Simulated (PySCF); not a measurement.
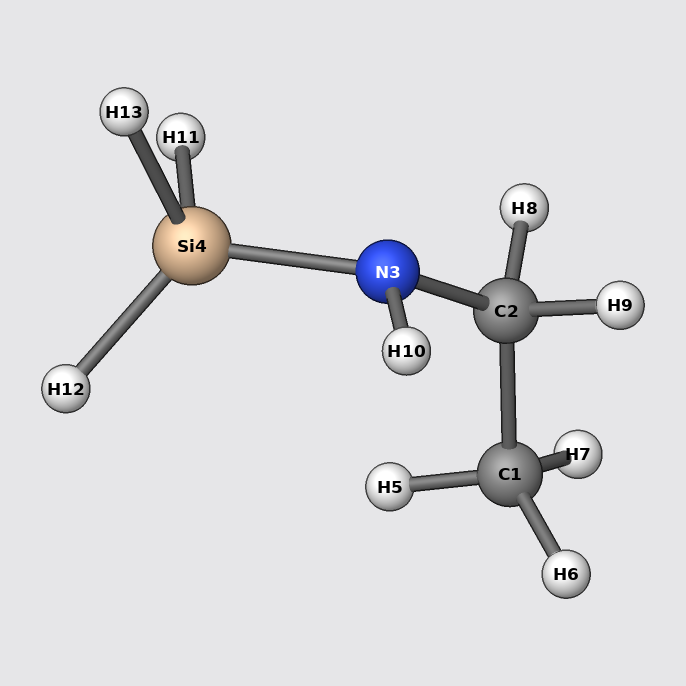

The questions are on isotropic NMR shieldings of the H atoms. Geometry: a distorted geometry made from a computed GFN2-xTB structure, not a minimum. Level of theory: GIAO PBE0/pcSseg-1 NMR shielding, non-relativistic, gas phase (PySCF 2.14.0).

List the isotropic NMR shieldings of the H atoms.

| atom | σ (ppm) |
| --- | --- |
| H5 | 29.99 |
| H6 | 28.03 |
| H7 | 30.72 |
| H8 | 27.29 |
| H9 | 26.90 |
| H10 | 31.49 |
| H11 | 25.96 |
| H12 | 25.02 |
| H13 | 24.76 |

The PBE0/pcSseg-1 NMR shielding run behind this (13 atoms in its input) took 7.7 s (wall time) on one thread (processor not recorded).
